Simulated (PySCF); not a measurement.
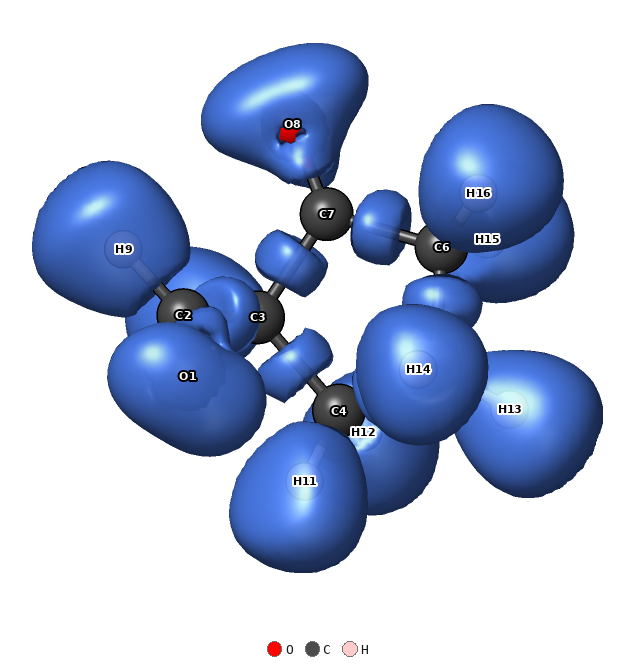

*C6H8O2. Isosurface of the ELF at 0.75 (blue), seen across its widest extent. Core shells and regions of very low density are left out.*

Geometry: GFN2-xTB.

The calculation used PySCF, KT2/pcSseg-1, SCF density, in a methanol solvent model, non-relativistic.

```xyz
16

O     1.9339    0.0620   -1.6872
C     1.9244    0.2676   -0.5084
C     0.9058   -0.2846    0.4599
C    -0.1017   -1.2245   -0.1969
C    -1.2138   -0.2944   -0.6868
C    -1.3130    0.7708    0.4015
C     0.0833    0.9128    0.9504
O     0.5039    1.7945    1.6445
H     2.6714    0.9185   -0.0190
H     1.4504   -0.7144    1.3039
H     0.3522   -1.7776   -1.0179
H    -0.4883   -1.9328    0.5368
H    -2.1536   -0.8207   -0.8423
H    -0.9154    0.1651   -1.6295
H    -1.9512    0.4365    1.2241
H    -1.6959    1.7302    0.0554
```

Q: Describe the localisation domains.

A: The surface consists of six regions between bonded C–C atoms (shared pairs), eight regions around hydrogen nuclei and two regions on O in which the atom's valence shell and bonds are merged.

Values along some short contacts:
C–O (1.20 Å): the ELF peaks at about 0.85 between the atoms; a short, multiple covalent bond. C–C (1.51 Å): the ELF peaks at about 0.95 between the atoms, as expected for a covalent bond.

The KT2/pcSseg-1 NMR shielding run behind this (16 atoms in its input) took 20 s of wall time on one thread of Intel Xeon 6975P-C, with a peak memory of 0.72 GiB. The host was shared, so the time is rough.
